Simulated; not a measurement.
**GeF2 (SMILES [F][Ge][F]): methods side by side**

GeF2 has 3 atoms, charge 0, and is taken as a singlet. As SMILES, `[F][Ge][F]`. Geometry: a GFN2-xTB relaxation, a rough one for these elements and not checked as a minimum.

| atom | x (Å) | y (Å) | z (Å) |
| --- | --- | --- | --- |
| Ge | 0.0045 | -0.0079 | -0.8123 |
| F | 1.3208 | -0.0187 | 0.4151 |
| F | -1.3253 | 0.0267 | 0.3972 |

Each level gives the electronic atomisation energy (eV). The values are calculated. Electronic energies at fixed atoms, without zero-point motion or spin-orbit coupling.

```json
{"level": "HF/STO-3G", "kind": "Hartree–Fock", "program": "unnamed code", "value (eV)": "5.40", "less FCI/STO-3G": "-2.52", "CPU time (all runs)": "0.31 s"}
{"level": "BLYP/STO-3G", "kind": "GGA", "program": "unnamed code", "value (eV)": "11.93", "less FCI/STO-3G": "+4.01", "CPU time (all runs)": "7.7 s"}
{"level": "PBE/STO-3G", "kind": "GGA", "program": "unnamed code", "value (eV)": "11.98", "less FCI/STO-3G": "+4.06", "CPU time (all runs)": "7.3 s"}
{"level": "B3LYP/STO-3G", "kind": "global hybrid", "program": "unnamed code", "value (eV)": "10.97", "less FCI/STO-3G": "+3.05", "CPU time (all runs)": "5.6 s"}
{"level": "CAM-B3LYP/STO-3G", "kind": "range-separated hybrid", "program": "unnamed code", "value (eV)": "10.71", "less FCI/STO-3G": "+2.79", "CPU time (all runs)": "5.1 s"}
{"level": "wB97M-V/STO-3G", "kind": "range-separated hybrid", "program": "unnamed code", "value (eV)": "10.97", "less FCI/STO-3G": "+3.05", "CPU time (all runs)": "42 s"}
{"level": "B2PLYP/STO-3G", "kind": "double hybrid", "program": "unnamed code", "value (eV)": "9.72", "less FCI/STO-3G": "+1.80", "CPU time (all runs)": "3.3 s"}
{"level": "MP2/STO-3G", "kind": "perturbation theory", "program": "unnamed code", "value (eV)": "7.30", "less FCI/STO-3G": "-0.62", "CPU time (all runs)": "0.45 s"}
{"level": "CCSD(T)/STO-3G", "kind": "coupled cluster or CI", "program": "unnamed code", "value (eV)": "7.86", "less FCI/STO-3G": "-0.06", "CPU time (all runs)": "0.59 s"}
{"level": "FCI/STO-3G", "kind": "exact in the basis", "program": "unnamed code", "value (eV)": "7.92", "less FCI/STO-3G": "0.00", "CPU time (all runs)": "1.7 s"}
```

FCI/STO-3G is exact within its basis and frozen core, so for wave-function methods in that basis the difference is their error; functionals converge differently with the basis, so for them it is only a difference. All-electron rows without a relativistic Hamiltonian named are non-relativistic. The values span 5.40 to 11.98 eV. Spin contamination of the reference (⟨S²⟩ at least 0.1 too high) touches BLYP/STO-3G, PBE/STO-3G, B3LYP/STO-3G, CAM-B3LYP/STO-3G, wB97M-V/STO-3G. All rows use very small basis sets, so none should be taken for the real molecule's value. In the correlated wave-function rows the outer d shell of Ge is correlated, in sets not made for it. In so small a basis fixed costs decide the times, and correlated methods can beat functionals. Times are those of the runs behind each value, whatever else they computed, on shared processors: orders of magnitude only.

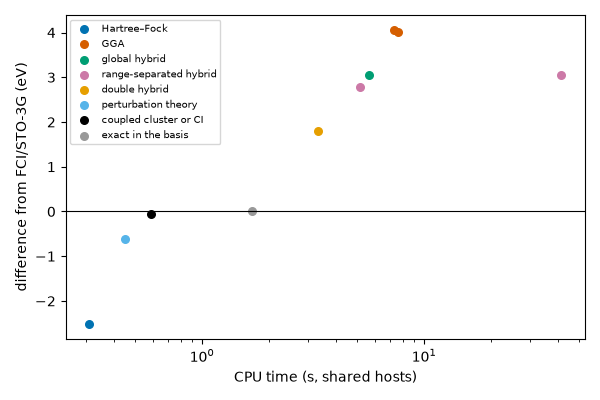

Difference from FCI/STO-3G against processor time, one point a level.

Hardware for the timed runs behind this: one thread of Arm Neoverse V1. The hosts were shared with other jobs. The program was a development build.
